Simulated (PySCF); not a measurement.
## Electronic structure of C$_{4}$H$_{5}$NOSi in real space

```json
{"atom": "C", "x (Å)": "2.2091", "y (Å)": "0.1707", "z (Å)": "0.3692"}
{"atom": "C", "x (Å)": "1.1606", "y (Å)": "-0.3120", "z (Å)": "-0.2834"}
{"atom": "Si", "x (Å)": "-0.5580", "y (Å)": "0.4442", "z (Å)": "-0.2775"}
{"atom": "C", "x (Å)": "-1.1035", "y (Å)": "0.8048", "z (Å)": "1.4752"}
{"atom": "N", "x (Å)": "-1.4187", "y (Å)": "1.0273", "z (Å)": "2.5538"}
{"atom": "C", "x (Å)": "-1.8097", "y (Å)": "-0.8587", "z (Å)": "-0.9460"}
{"atom": "O", "x (Å)": "-1.4657", "y (Å)": "-1.8607", "z (Å)": "-1.5164"}
{"atom": "H", "x (Å)": "3.1772", "y (Å)": "-0.3040", "z (Å)": "0.3295"}
{"atom": "H", "x (Å)": "2.1474", "y (Å)": "1.0606", "z (Å)": "0.9752"}
{"atom": "H", "x (Å)": "1.2848", "y (Å)": "-1.2133", "z (Å)": "-0.8738"}
{"atom": "H", "x (Å)": "-0.7294", "y (Å)": "1.6949", "z (Å)": "-1.0239"}
{"atom": "H", "x (Å)": "-2.8928", "y (Å)": "-0.6544", "z (Å)": "-0.8080"}
```

Geometry: GFN2-xTB.

Method: PySCF 2.14.0, PBE0/pcSseg-1, SCF density, gas phase, non-relativistic.

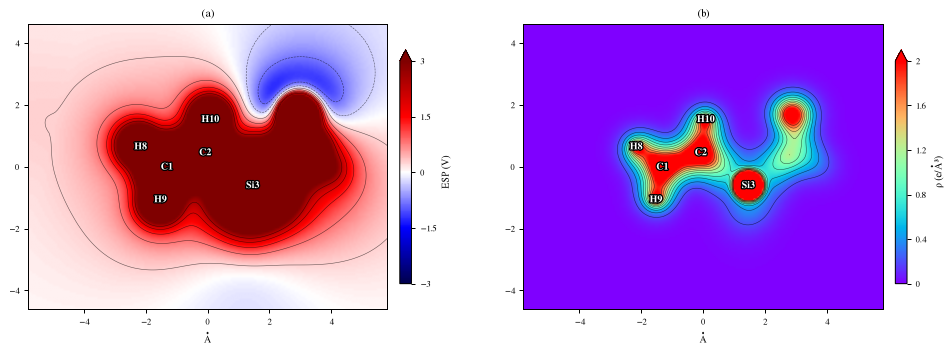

Figure 1. (a) electrostatic potential; (b) total electron density on the plane of atoms Si3, C2 and H10.

Interpret the plot.

Answer.
- The plane passes through C, Si and H nuclei.
- C–C (1.33 Å): ρ is about 2.3 e/Å³ halfway.
- C–Si (1.88 Å): ρ is about 0.95 e/Å³ halfway.
- C–H (1.08 Å): ρ is about 2.1 e/Å³ halfway.
- In this plane, outside the dense part of the molecule, the potential is most negative (−1.2 V) near O7, which lies off the plane.

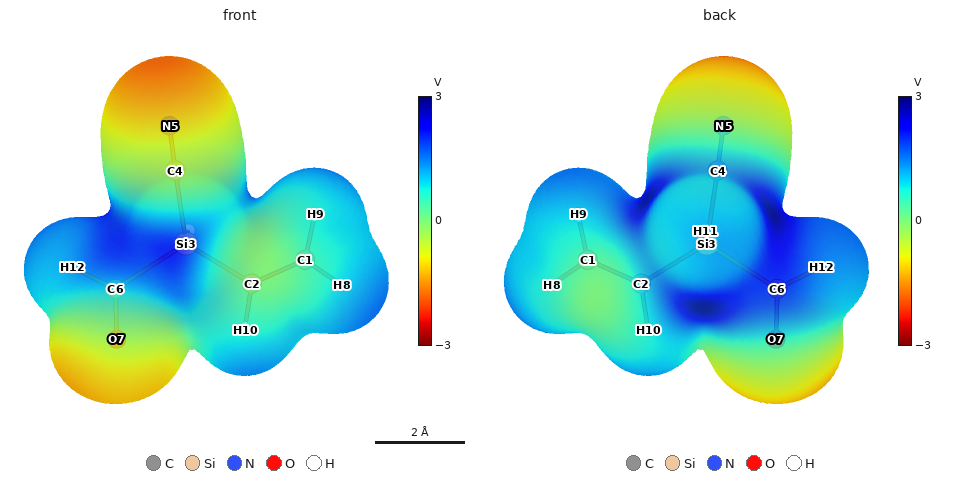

Figure 2. The electrostatic potential painted on the density surface at 0.004 e/bohr³, seen from the front and from behind; red is negative and blue positive.

Describe the electrostatic potential map.

Answer. The most negative region (about −1.8 V) lies over N5, the most positive (about +2.8 V) over Si3. N5 is a likely acceptor of a hydrogen bond.

Run time: the PBE0/pcSseg-1 NMR shielding run behind this (12 atoms in its input) took 59 s on one thread of Intel Xeon at 2.5 GHz, with a peak memory of 0.71 GiB. The host was shared with other jobs.
